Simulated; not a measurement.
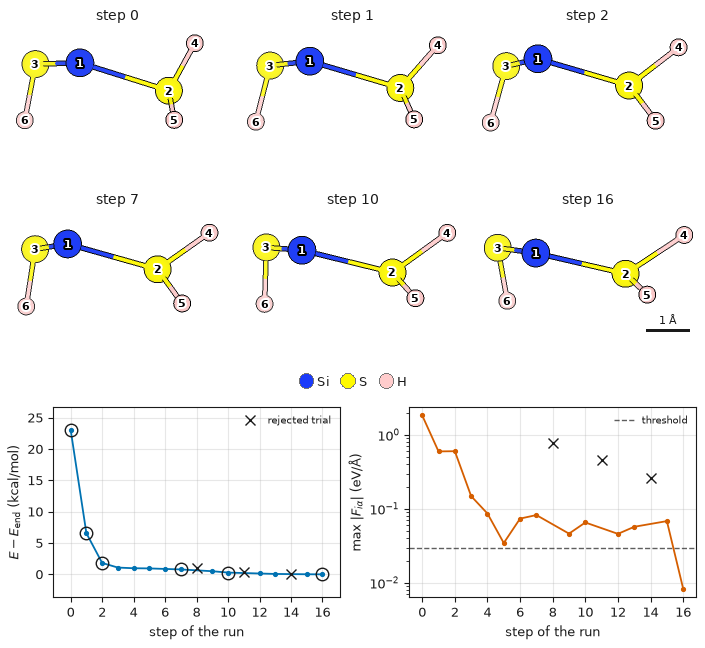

Frames of a relaxation of SiH3S2 (charge −1), marked on the history of the run. The picture is a ball-and-stick view, seen from a free direction.

Level of theory: RKS PBE-D4/def2-SVPD.

Input
```yaml
crystal:
  periodic: [false, false, false]
  atoms:
    - {symbol: Si, position_ang: [-0.463937, 0.533705, 0.825241]}
    - {symbol: S, position_ang: [-0.284664, -0.440756, -1.200722]}
    - {symbol: S, position_ang: [1.009867, -0.351553, 1.981934]}
    - {symbol: H, position_ang: [-1.567043, -0.892014, -1.239051]}
    - {symbol: H, position_ang: [-0.579597, 0.726797, -1.832730]}
    - {symbol: H, position_ang: [2.091088, 0.331208, 1.552363]}
basis:
  gaussian: {orbitals: def2-SVPD}
total_charge: -1
hamiltonian: {xc: pbe, dispersion: d4}
relax: {f_tol: 0.03, max_steps: 250}
```

Run as
```bash
dft run in.yaml --threads 2 --pin off --events-out ev --progress --plain --max-ram 4352MiB
```

What happens along the run?

The energy falls by 23.1 kcal/mol in 13 accepted moves (16 points after the start). The largest force component goes from 1.8 to 0.0083 eV/Å. The line search rejected the trial steps at points 8, 11, 14 of the run, counted from 0. The largest move after the best rigid fit is that of H4, 0.64 Å. By element the largest moves are H 0.64 Å, Si 0.52 Å, S 0.35 Å. Some distances before and after: S2–H4 1.360 → 1.657 Å, Si1–S3 2.072 → 2.267 Å, Si1–S2 2.255 → 2.287 Å, S3–H6 1.349 → 1.376 Å. Bond angles that change, for instance: Si1–S2–H4 95.4° → 132.1°, S2–Si1–S3 105.1° → 94.7°, H4–S2–H5 93.9° → 86.2°. The run took 22 s on 2 threads of Intel Xeon Platinum 8488C (shared host). From step 0 to 1: H4 moves most (0.19 Å), energy −16.5 kcal/mol. From step 1 to 2: Si1 moves most (0.20 Å), energy −4.74 kcal/mol. From step 2 to 7: H atoms move most (0.14 Å), energy −1.04 kcal/mol. From step 7 to 10: H5 moves most (0.19 Å), energy −0.50 kcal/mol. From step 10 to 16: H6 moves most (0.20 Å), energy −0.28 kcal/mol.
